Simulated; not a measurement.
**Run report: CH$_{9}$NOSi$_{2}$, single-point calculation**

- system: CH$_{9}$NOSi$_{2}$, multiplicity 2, SMILES C[Si](N)(O)[SiH3]
- method: UKS HSE06-d3bj/cc-pVTZ-DK

The geometry comes from this level: PBE0-D4/def2-TZVP.

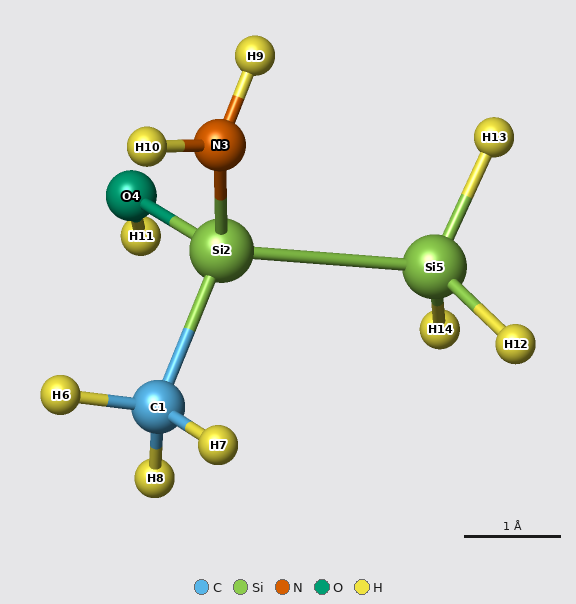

Fig. 1: The structure (ball-and-stick view, seen at a tilt; atoms are numbered from 1 in the order of the input).

Input file:
```yaml
crystal:
  periodic: [false, false, false]
  atoms:
    - {symbol: C, position_ang: [-1.331523, -0.096945, 1.244559]}
    - {symbol: Si, position_ang: [-0.106256, 0.416792, -0.063937]}
    - {symbol: N, position_ang: [1.074904, 1.394674, 0.691145]}
    - {symbol: O, position_ang: [-0.869474, 1.265048, -1.270567]}
    - {symbol: Si, position_ang: [0.991851, -1.424234, -1.029883]}
    - {symbol: H, position_ang: [-1.795244, 0.784726, 1.697694]}
    - {symbol: H, position_ang: [-0.846641, -0.676575, 2.033247]}
    - {symbol: H, position_ang: [-2.131870, -0.706818, 0.818129]}
    - {symbol: H, position_ang: [1.865895, 1.738573, 0.171248]}
    - {symbol: H, position_ang: [0.809045, 2.042768, 1.415567]}
    - {symbol: H, position_ang: [-1.396814, 0.765886, -1.896178]}
    - {symbol: H, position_ang: [1.418944, -2.415555, -0.003658]}
    - {symbol: H, position_ang: [2.202745, -0.986042, -1.781331]}
    - {symbol: H, position_ang: [0.101439, -2.131599, -1.997236]}
basis:
  gaussian: {orbitals: cc-pVTZ-DK}
magnetization: {spin_polarized: true, initial_magnetization: 1}
hamiltonian: {xc: {name: HSE06}, dispersion: d3bj}
output: {forces: true}
```

Machine: 4 threads of Intel Xeon, 15 GiB of memory available, shared host.

Launch command:
```bash
dft run in.yaml --threads 4 --pin off --events-out ev --progress --plain --max-ram 10444MiB
```

What the program printed:
```
Error: a molecule whose nuclei and cores have a total charge of 58 cannot have a net charge of 0 together with 1 unpaired electrons
```

Outcome:

- outcome: refused by the program

What went wrong:

The input was spoiled on purpose: the charge and multiplicity don't fit the number of electrons. The program refused the input: “a molecule whose nuclei and cores have a total charge of 58 cannot have a net charge of 0 together with 1 unpaired electrons”

The run behind this (14 atoms in its input) lasted 0.05 s of wall time on 4 threads of Intel Xeon Platinum 8488C. The machine was shared, and the program was a development build.
